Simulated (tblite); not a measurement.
# Run report: C$_{3}$H$_{7}$OP, geometry relaxation

System: C$_{3}$H$_{7}$OP, SMILES C[C@@H]1C[P@@H]1=O.
Method: GFN2-xTB geometry optimisation, gas phase (tblite 0.8.0).

It belongs to a series of runs on one base structure; here: 2-furyl replaced by H.

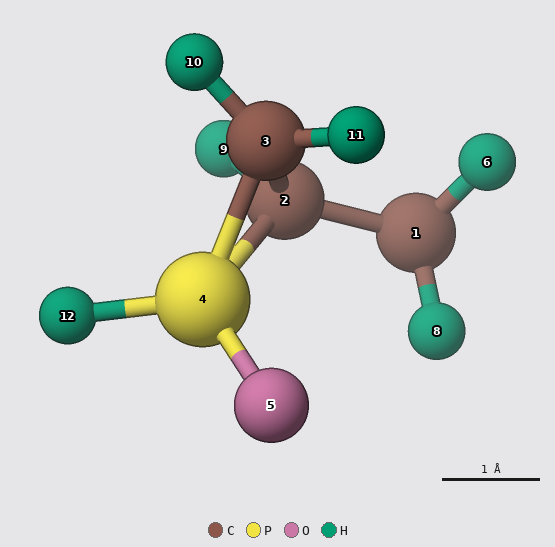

**Figure 1.** The input geometry (ball-and-stick view, seen at a tilt; atoms are numbered from 1 in the order of the input). Bond lengths as drawn: C–C 1.48 to 1.53 Å, C–H 1.09 to 1.13 Å, C–P 1.79 to 1.80 Å, H–P 1.42 Å and O–P 1.49 Å.

Input file
```
{"job": {"kind": "relax", "xc": "GFN2-xTB", "basis": "xTB"}, "charge": 0, "multiplicity": 1}
C     -1.469300    -0.087300    -0.407100
C     -0.298200     0.082100     0.486100
C      0.891400     0.914100     0.015500
P      1.222200    -0.832900     0.189200
O      1.412700    -1.615800    -1.065300
H     -1.640000     0.837600    -1.007800
H     -2.397400    -0.216900     0.192500
H     -1.302500    -0.969200    -1.023900
H     -0.555900     0.320500     1.556400
H      1.374100     1.582600     0.760200
H      0.786500     1.263800    -1.025100
H      1.977600    -1.279200     1.303200
```

The first line tells a small driver script what to run in tblite; the rest is the geometry in Å.

Run on 1 CPU thread, shared host.

Command:
```bash
OMP_NUM_THREADS=1 python <driver script> task.json out
```

Output
```
step      E/eV     max force
  0    -450.50527    2.546
  1    -450.63620    1.788
  2    -450.67972    0.595
  3    -450.71096    0.714
  4    -450.74777    0.523
  5    -450.75501    0.220
  6    -450.76275    0.242
  7    -450.76638    0.243
  8    -450.76934    0.155
  9    -450.77197    0.216
 10    -450.77456    0.207
 11    -450.77626    0.120
 12    -450.77725    0.078
 13    -450.77799    0.097
 14    -450.77883    0.128
 15    -450.77970    0.100
 16    -450.78060    0.080
 17    -450.78178    0.100
 18    -450.78358    0.196
 19    -450.78612    0.259
 20    -450.78905    0.226
 21    -450.79168    0.119
 22    -450.79342    0.119
 23    -450.79472    0.107
 24    -450.79615    0.115
 25    -450.79777    0.113
 26    -450.79975    0.127
 27    -450.80207    0.137
 28    -450.80473    0.159
 29    -450.80773    0.164
 30    -450.80976    0.207
 31    -450.81317    0.220
 32    -450.81567    0.136
 33    -450.81813    0.105
 34    -450.81994    0.159
 35    -450.82222    0.161
 36    -450.82412    0.153
 37    -450.82542    0.114
 38    -450.82612    0.075
 39    -450.82671    0.099
 40    -450.82723    0.083
 41    -450.82775    0.073
 42    -450.82817    0.057
 43    -450.82867    0.072
 44    -450.82908    0.083
 45    -450.82969    0.074
 46    -450.83003    0.042
 47    -450.83018    0.032
 48    -450.83027    0.031
 49    -450.83041    0.039
 50    -450.83057    0.037
 51    -450.83071    0.025
 52    -450.83080    0.022
 53    -450.83087    0.024
 54    -450.83093    0.022
 55    -450.83098    0.023
 56    -450.83102    0.016
 57    -450.83104    0.013
 58    -450.83106    0.013
 59    -450.83109    0.015
 60    -450.83111    0.016
 61    -450.83113    0.011
 62    -450.83114    0.008
```

Trajectory as extended XYZ (Å, eV, eV/Å), 18 of the 63 frames kept, from step=0 to step=62
```
12
Properties=species:S:1:pos:R:3:forces:R:3 step=0 energy=-450.50527
C    -1.4693   -0.0873   -0.4071   -1.1290   0.4970  -0.0510
C    -0.2982    0.0821    0.4861   -0.4800   0.3010   2.4820
C     0.8914    0.9141    0.0155    1.1550   1.1210   0.0640
P     1.2222   -0.8329    0.1892    0.7300  -1.5740  -1.5460
O     1.4127   -1.6158   -1.0653   -0.2440   0.3940   1.2050
H    -1.6400    0.8376   -1.0078    0.2090  -0.8240   0.1350
H    -2.3974   -0.2169    0.1925    0.5660  -0.1640  -0.4180
H    -1.3025   -0.9692   -1.0239   -0.2170   0.2350  -0.2930
H    -0.5559    0.3205    1.5564    0.1770  -0.3510  -0.9940
H     1.3741    1.5826    0.7602   -0.6870  -0.1400  -0.8390
H     0.7865    1.2638   -1.0251    0.4020  -0.0100   0.6710
H     1.9776   -1.2792    1.3032   -0.4830   0.5140  -0.4160
12
Properties=species:S:1:pos:R:3:forces:R:3 step=4 energy=-450.74777
C    -1.4743   -0.0789   -0.3854   -0.0620  -0.0050  -0.0590
C    -0.2908    0.0833    0.5353   -0.0640  -0.0260   0.1180
C     0.9332    0.9071    0.0277   -0.0750   0.2970   0.0730
P     1.2235   -0.8454    0.1567    0.0040  -0.4540  -0.2590
O     1.4018   -1.6508   -1.0556   -0.1330  -0.1100   0.1150
H    -1.6268    0.7963   -1.0129    0.0500   0.0900  -0.0030
H    -2.3900   -0.2375    0.1777   -0.0010  -0.0810   0.0640
H    -1.3237   -0.9337   -1.0409    0.0450  -0.0560  -0.1000
H    -0.5585    0.3070    1.5607    0.0930  -0.1060   0.0200
H     1.3441    1.6136    0.7237    0.0410   0.2130   0.0650
H     0.8223    1.2735   -0.9819    0.1210   0.0830  -0.0970
H     1.9405   -1.2353    1.2689   -0.0190   0.1540   0.0610
12
Properties=species:S:1:pos:R:3:forces:R:3 step=7 energy=-450.76638
C    -1.4747   -0.0801   -0.3842   -0.0210  -0.0070  -0.0580
C    -0.2893    0.0799    0.5408   -0.0160   0.0200  -0.1030
C     0.9334    0.9155    0.0360   -0.0110  -0.0310  -0.0370
P     1.2148   -0.8609    0.1427   -0.0490   0.2070   0.1180
O     1.3874   -1.6807   -1.0570   -0.1100  -0.1100  -0.0130
H    -1.6197    0.7966   -1.0135   -0.0080   0.0770   0.0780
H    -2.3898   -0.2502    0.1804    0.0450  -0.0200  -0.0050
H    -1.3242   -0.9284   -1.0524    0.0650  -0.0310  -0.0050
H    -0.5511    0.2934    1.5704    0.0830  -0.1210  -0.0270
H     1.3420    1.6415    0.7227   -0.0050  -0.0480   0.0080
H     0.8415    1.2839   -0.9788    0.0060   0.0230   0.0040
H     1.9310   -1.2113    1.2670    0.0210   0.0400   0.0400
12
Properties=species:S:1:pos:R:3:forces:R:3 step=11 energy=-450.77626
C    -1.4755   -0.0811   -0.3933    0.0520   0.0180   0.0420
C    -0.2910    0.0822    0.5292    0.0470  -0.0130   0.0490
C     0.9313    0.9221    0.0320    0.0240   0.0080  -0.0380
P     1.2093   -0.8529    0.1432    0.0510  -0.1020  -0.0380
O     1.3543   -1.7046   -1.0413   -0.0340   0.0420   0.0880
H    -1.6207    0.8119   -0.9994   -0.0570  -0.0230  -0.0010
H    -2.3822   -0.2620    0.1798   -0.0030  -0.0300  -0.0380
H    -1.3117   -0.9292   -1.0610    0.0040   0.0800  -0.0310
H    -0.5320    0.2627    1.5681   -0.0340   0.0130  -0.0010
H     1.3396    1.6434    0.7243   -0.0070  -0.0560   0.0060
H     0.8510    1.2955   -0.9804   -0.0360   0.0310  -0.0370
H     1.9287   -1.1887    1.2727   -0.0070   0.0320  -0.0010
12
Properties=species:S:1:pos:R:3:forces:R:3 step=15 energy=-450.77970
C    -1.4689   -0.0784   -0.3902   -0.0420  -0.0080  -0.0340
C    -0.2842    0.0808    0.5317   -0.0460   0.0190  -0.0190
C     0.9349    0.9212    0.0234   -0.0230  -0.0310   0.0180
P     1.2122   -0.8551    0.1446   -0.0320   0.0560   0.0160
O     1.3378   -1.7172   -1.0309    0.0340  -0.0800  -0.0500
H    -1.6317    0.8142   -0.9922    0.0040   0.0370   0.0350
H    -2.3784   -0.2740    0.1729    0.0120  -0.0410   0.0230
H    -1.3040   -0.9130   -1.0722    0.0450   0.0070  -0.0390
H    -0.5317    0.2567    1.5694   -0.0040   0.0660   0.0130
H     1.3392    1.6333    0.7260    0.0420  -0.0090  -0.0160
H     0.8464    1.3055   -0.9862   -0.0260  -0.0130   0.0380
H     1.9295   -1.1748    1.2777    0.0350  -0.0040   0.0150
12
Properties=species:S:1:pos:R:3:forces:R:3 step=18 energy=-450.78358
C    -1.4679   -0.0761   -0.3927    0.0120  -0.0090  -0.0080
C    -0.2853    0.0822    0.5344   -0.0200   0.0190  -0.0180
C     0.9330    0.9176    0.0154   -0.0090  -0.0160   0.0380
P     1.2116   -0.8591    0.1442   -0.0230  -0.0810  -0.0260
O     1.3260   -1.7432   -1.0214    0.0250   0.0980   0.1680
H    -1.6475    0.8262   -0.9759    0.0100   0.0440   0.0620
H    -2.3719   -0.2993    0.1689    0.0070  -0.0630  -0.0040
H    -1.2836   -0.8893   -1.0960    0.0190   0.0000  -0.0050
H    -0.5347    0.2682    1.5724    0.0090   0.0400  -0.0700
H     1.3505    1.6162    0.7264    0.0200  -0.0120  -0.0800
H     0.8316    1.3155   -0.9891    0.0060  -0.0380   0.0910
H     1.9394   -1.1595    1.2873   -0.0570   0.0180  -0.1480
12
Properties=species:S:1:pos:R:3:forces:R:3 step=22 energy=-450.79342
C    -1.4635   -0.0721   -0.3985    0.0190   0.0100   0.0200
C    -0.2908    0.0875    0.5387    0.0090   0.0000   0.0130
C     0.9299    0.9013    0.0046    0.0210   0.0370  -0.0200
P     1.1961   -0.8725    0.1508   -0.0580   0.0110   0.0460
O     1.3070   -1.7969   -0.9788    0.0000  -0.0020  -0.0430
H    -1.6835    0.8605   -0.9195   -0.0320  -0.0080   0.0740
H    -2.3513   -0.3776    0.1529    0.0290  -0.0470  -0.0830
H    -1.2330   -0.8272   -1.1532   -0.0220   0.0240   0.0370
H    -0.5435    0.3068    1.5671   -0.0400  -0.0170   0.0100
H     1.3832    1.5787    0.7100    0.0140   0.0680   0.0260
H     0.8001    1.3303   -0.9781    0.0500  -0.0310  -0.1030
H     1.9505   -1.1196    1.2779    0.0100  -0.0460   0.0220
12
Properties=species:S:1:pos:R:3:forces:R:3 step=26 energy=-450.79975
C    -1.4553   -0.0666   -0.3982   -0.0450  -0.0060  -0.0090
C    -0.2919    0.0974    0.5453   -0.0130   0.0440  -0.0100
C     0.9344    0.8978   -0.0096   -0.0240  -0.0350   0.0260
P     1.1772   -0.8828    0.1619    0.1160   0.0390  -0.0330
O     1.2841   -1.8345   -0.9467   -0.0460   0.0590  -0.0030
H    -1.7238    0.8863   -0.8517   -0.0430   0.0130  -0.0070
H    -2.3282   -0.4569    0.1177   -0.0290  -0.0280   0.0610
H    -1.1962   -0.7672   -1.1915    0.0590   0.0360  -0.0630
H    -0.5601    0.3286    1.5668    0.0170   0.0070   0.0270
H     1.4079    1.5659    0.6973   -0.0530   0.0130  -0.0870
H     0.7938    1.3305   -0.9937    0.0730  -0.0860   0.0470
H     1.9592   -1.0993    1.2763   -0.0120  -0.0560   0.0490
12
Properties=species:S:1:pos:R:3:forces:R:3 step=29 energy=-450.80773
C    -1.4567   -0.0623   -0.3963    0.0060  -0.0180  -0.0010
C    -0.2967    0.1155    0.5522    0.0250  -0.1620   0.0030
C     0.9369    0.8931   -0.0168   -0.0250   0.0040   0.0230
P     1.1750   -0.8817    0.1745   -0.0180  -0.0890   0.0340
O     1.2650   -1.8423   -0.9303   -0.0360   0.1280   0.0580
H    -1.7729    0.9069   -0.7821   -0.0630  -0.0620  -0.0610
H    -2.3097   -0.5367    0.0867    0.0600   0.0420   0.0920
H    -1.1584   -0.7049   -1.2266    0.0400   0.1300  -0.0450
H    -0.5808    0.3543    1.5716    0.1200   0.0180  -0.0850
H     1.4207    1.5722    0.6690   -0.0400   0.0510  -0.0160
H     0.8137    1.2979   -1.0134    0.0080  -0.0400   0.0070
H     1.9652   -1.1127    1.2855   -0.0780  -0.0030  -0.0080
12
Properties=species:S:1:pos:R:3:forces:R:3 step=33 energy=-450.81813
C    -1.4576   -0.0630   -0.3934   -0.0280   0.0110  -0.0250
C    -0.2957    0.1075    0.5524   -0.0050   0.0940  -0.0460
C     0.9376    0.8919   -0.0132    0.0430  -0.0240  -0.0120
P     1.1751   -0.8820    0.1869   -0.0330   0.0140   0.0140
O     1.2522   -1.8218   -0.9327    0.0400  -0.0420  -0.0560
H    -1.8024    0.9041   -0.7647   -0.0010  -0.0510   0.0380
H    -2.2976   -0.5616    0.0915    0.1020   0.0100  -0.0120
H    -1.1412   -0.6664   -1.2457   -0.0310   0.0300   0.0050
H    -0.5699    0.3605    1.5680    0.0550   0.0060   0.0110
H     1.4092    1.5987    0.6522   -0.0480   0.0060   0.0390
H     0.8386    1.2645   -1.0249   -0.0560  -0.0330  -0.0050
H     1.9529   -1.1330    1.2977   -0.0370  -0.0190   0.0490
12
Properties=species:S:1:pos:R:3:forces:R:3 step=36 energy=-450.82412
C    -1.4551   -0.0580   -0.3935    0.0060   0.0230  -0.0160
C    -0.2959    0.1212    0.5509    0.0140   0.0820  -0.0300
C     0.9482    0.8851   -0.0202   -0.0350   0.0020   0.0040
P     1.1606   -0.8903    0.2050    0.0980  -0.0310  -0.1140
O     1.2396   -1.8231   -0.9229    0.0280  -0.0030   0.0580
H    -1.8567    0.9069   -0.7030   -0.0200   0.0040   0.0170
H    -2.2566   -0.6298    0.0725    0.0510  -0.0120  -0.0290
H    -1.1110   -0.5886   -1.2828   -0.0590  -0.0020   0.0340
H    -0.5637    0.3867    1.5646    0.0190   0.0000   0.0190
H     1.4054    1.6143    0.6339   -0.0350  -0.0530  -0.0360
H     0.8466    1.2239   -1.0456   -0.0010  -0.0090   0.0650
H     1.9398   -1.1488    1.3151   -0.0650  -0.0010   0.0270
12
Properties=species:S:1:pos:R:3:forces:R:3 step=40 energy=-450.82723
C    -1.4505   -0.0495   -0.3946   -0.0600  -0.0130  -0.0100
C    -0.2913    0.1315    0.5478   -0.0130  -0.0820   0.0030
C     0.9502    0.8800   -0.0274    0.0120   0.0140  -0.0170
P     1.1608   -0.8949    0.2038   -0.0260   0.0600   0.0420
O     1.2336   -1.8458   -0.9074    0.0450  -0.0310  -0.0240
H    -1.8919    0.9116   -0.6642    0.0040  -0.0460   0.0260
H    -2.2220   -0.6738    0.0550    0.0120   0.0350  -0.0130
H    -1.1016   -0.5404   -1.3045   -0.0230   0.0290   0.0270
H    -0.5545    0.3987    1.5633    0.0030  -0.0060  -0.0200
H     1.4047    1.6087    0.6237    0.0580   0.0220   0.0100
H     0.8428    1.2156   -1.0497    0.0140   0.0350  -0.0450
H     1.9209   -1.1424    1.3281   -0.0240  -0.0160   0.0210
12
Properties=species:S:1:pos:R:3:forces:R:3 step=44 energy=-450.82908
C    -1.4547   -0.0477   -0.3932    0.0070  -0.0220   0.0030
C    -0.2912    0.1271    0.5455    0.0130   0.0760  -0.0300
C     0.9517    0.8825   -0.0320    0.0080  -0.0110  -0.0030
P     1.1627   -0.8918    0.2048    0.0230  -0.0530  -0.0270
O     1.2450   -1.8484   -0.9026    0.0190   0.0350   0.0320
H    -1.9111    0.9105   -0.6419    0.0030  -0.0140   0.0190
H    -2.2120   -0.6910    0.0489   -0.0430   0.0030   0.0160
H    -1.1035   -0.5181   -1.3112   -0.0180   0.0110  -0.0240
H    -0.5512    0.4037    1.5591    0.0010  -0.0290  -0.0030
H     1.4123    1.6132    0.6162   -0.0070  -0.0240  -0.0280
H     0.8498    1.2111   -1.0593    0.0080   0.0150   0.0270
H     1.9033   -1.1516    1.3396   -0.0140   0.0130   0.0170
12
Properties=species:S:1:pos:R:3:forces:R:3 step=47 energy=-450.83018
C    -1.4574   -0.0486   -0.3923    0.0060   0.0130   0.0000
C    -0.2887    0.1299    0.5390    0.0030  -0.0070   0.0010
C     0.9554    0.8822   -0.0377   -0.0010  -0.0110   0.0040
P     1.1651   -0.8922    0.2042   -0.0040  -0.0090   0.0140
O     1.2565   -1.8546   -0.8962    0.0140   0.0020  -0.0160
H    -1.9244    0.9078   -0.6235   -0.0180   0.0270   0.0000
H    -2.2085   -0.7020    0.0473    0.0020  -0.0020   0.0080
H    -1.1089   -0.4999   -1.3204   -0.0190  -0.0150  -0.0170
H    -0.5455    0.4005    1.5550   -0.0030  -0.0060  -0.0040
H     1.4184    1.6111    0.6096   -0.0050  -0.0050   0.0000
H     0.8531    1.2161   -1.0626    0.0140  -0.0080   0.0010
H     1.8861   -1.1510    1.3516    0.0120   0.0210   0.0070
12
Properties=species:S:1:pos:R:3:forces:R:3 step=51 energy=-450.83071
C    -1.4602   -0.0477   -0.3931   -0.0240   0.0020  -0.0030
C    -0.2887    0.1273    0.5354   -0.0080  -0.0120  -0.0060
C     0.9560    0.8805   -0.0358    0.0190   0.0030  -0.0060
P     1.1671   -0.8939    0.2042    0.0030   0.0210  -0.0070
O     1.2694   -1.8484   -0.9023    0.0090  -0.0090   0.0080
H    -1.9220    0.9109   -0.6302    0.0110   0.0010   0.0020
H    -2.2154   -0.6901    0.0562    0.0010  -0.0010   0.0040
H    -1.1230   -0.5128   -1.3195   -0.0040   0.0140   0.0070
H    -0.5444    0.3930    1.5529   -0.0060   0.0000  -0.0010
H     1.4171    1.6105    0.6111   -0.0070   0.0000   0.0240
H     0.8594    1.2172   -1.0602    0.0000  -0.0230  -0.0110
H     1.8859   -1.1471    1.3553    0.0040   0.0050  -0.0110
12
Properties=species:S:1:pos:R:3:forces:R:3 step=55 energy=-450.83098
C    -1.4639   -0.0461   -0.3930    0.0120  -0.0040   0.0040
C    -0.2888    0.1263    0.5320    0.0040   0.0030   0.0000
C     0.9589    0.8800   -0.0367   -0.0220   0.0020   0.0050
P     1.1688   -0.8931    0.2042    0.0040  -0.0120   0.0000
O     1.2780   -1.8478   -0.9014    0.0030  -0.0040   0.0050
H    -1.9269    0.9132   -0.6240    0.0010  -0.0030   0.0050
H    -2.2142   -0.6932    0.0578   -0.0090   0.0090  -0.0020
H    -1.1295   -0.5067   -1.3223   -0.0020   0.0090  -0.0040
H    -0.5438    0.3914    1.5502    0.0030  -0.0010  -0.0080
H     1.4151    1.6114    0.6127   -0.0080  -0.0030  -0.0040
H     0.8650    1.2098   -1.0637    0.0050   0.0000   0.0000
H     1.8824   -1.1461    1.3579    0.0090   0.0020   0.0000
12
Properties=species:S:1:pos:R:3:forces:R:3 step=58 energy=-450.83106
C    -1.4641   -0.0463   -0.3929   -0.0060   0.0020  -0.0050
C    -0.2886    0.1252    0.5313   -0.0050  -0.0100   0.0010
C     0.9575    0.8798   -0.0365    0.0030  -0.0060  -0.0040
P     1.1699   -0.8936    0.2037   -0.0030   0.0030   0.0060
O     1.2803   -1.8493   -0.9008    0.0030  -0.0040   0.0000
H    -1.9246    0.9141   -0.6253    0.0030  -0.0020   0.0080
H    -2.2173   -0.6895    0.0594    0.0040   0.0080  -0.0090
H    -1.1319   -0.5078   -1.3226   -0.0010   0.0010   0.0020
H    -0.5441    0.3897    1.5492    0.0020   0.0010   0.0040
H     1.4137    1.6096    0.6146   -0.0070   0.0040  -0.0060
H     0.8655    1.2105   -1.0633   -0.0010   0.0040   0.0000
H     1.8850   -1.1430    1.3571    0.0080  -0.0030   0.0020
12
Properties=species:S:1:pos:R:3:forces:R:3 step=62 energy=-450.83114
C    -1.4648   -0.0452   -0.3932   -0.0010   0.0000   0.0010
C    -0.2890    0.1241    0.5307    0.0020   0.0000  -0.0010
C     0.9574    0.8780   -0.0381    0.0030  -0.0010   0.0020
P     1.1699   -0.8949    0.2056    0.0050  -0.0040  -0.0010
O     1.2825   -1.8525   -0.8972   -0.0010   0.0030   0.0040
H    -1.9287    0.9155   -0.6161    0.0030   0.0040  -0.0040
H    -2.2154   -0.6935    0.0551   -0.0040  -0.0040  -0.0030
H    -1.1321   -0.4987   -1.3265   -0.0030   0.0020   0.0010
H    -0.5438    0.3909    1.5484    0.0020  -0.0030   0.0000
H     1.4110    1.6099    0.6121    0.0020   0.0030  -0.0020
H     0.8672    1.2079   -1.0654   -0.0070  -0.0020   0.0020
H     1.8870   -1.1422    1.3587    0.0000   0.0000   0.0020
```

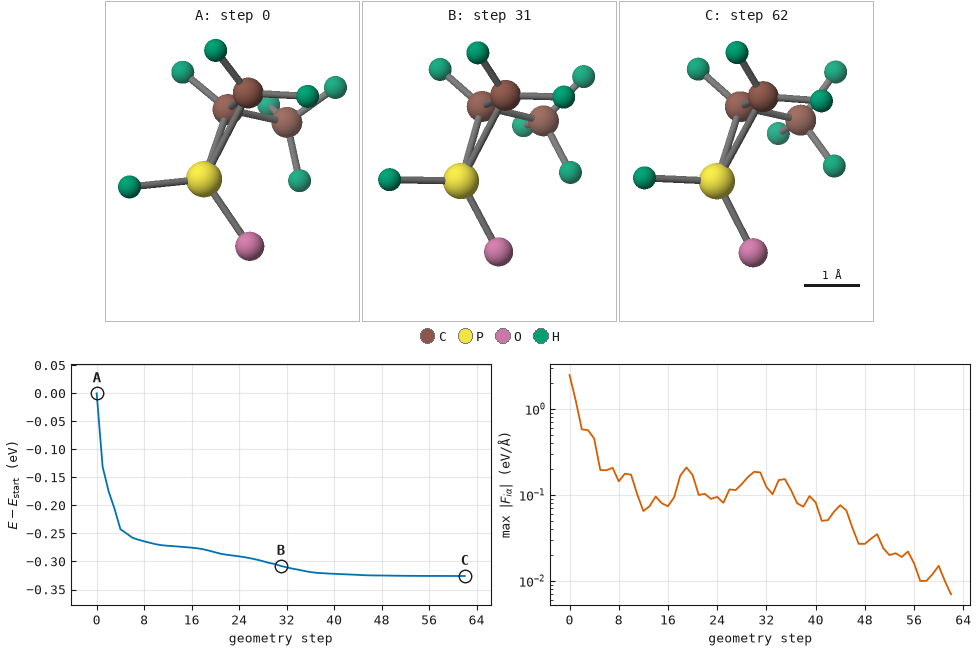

**Figure 2.** Frames of the relaxation (ball-and-stick view, seen at a tilt) above the curves, on which the letters mark them (steps are counted from 0).

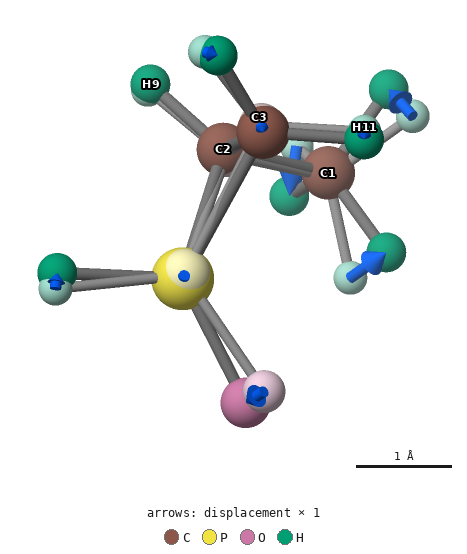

**Figure 3.** Start (faint) and end (solid) with the displacements as blue arrows, at true length (ball-and-stick view, seen at a tilt). The two geometries are laid on each other by the best rigid fit. After 62 geometry steps the energy has fallen by 0.326 eV. The largest force component goes from 2.5 to 0.007 eV/Å. The atom that moves furthest after the best rigid fit is H8 (0.58 Å). Largest moves by element: H 0.58 Å, O 0.32 Å, C 0.09 Å, P 0.08 Å. Distances before and after: C2–H9 1.126 → 1.083 Å, P4–H12 1.418 → 1.380 Å, C2–C3 1.526 → 1.564 Å, C3–H10 1.111 → 1.079 Å. Among the angles that change: C3–P4–H12 118.9° → 110.5°, C2–P4–H12 118.7° → 111.7°, C3–P4–O5 117.1° → 123.4°. (Atoms are counted from 1 in the order of the input.)

Results in brief

| quantity | value |
| --- | --- |
| outcome | converged |
| total energy | −450.8311 eV |
| peak memory | 0.18 GiB |

Cost: the GFN2-xTB geometry optimisation behind this (12 atoms in its input) took 0.36 s (wall time) on one thread of Intel Xeon Platinum 8259CL. The machine was shared with other jobs.
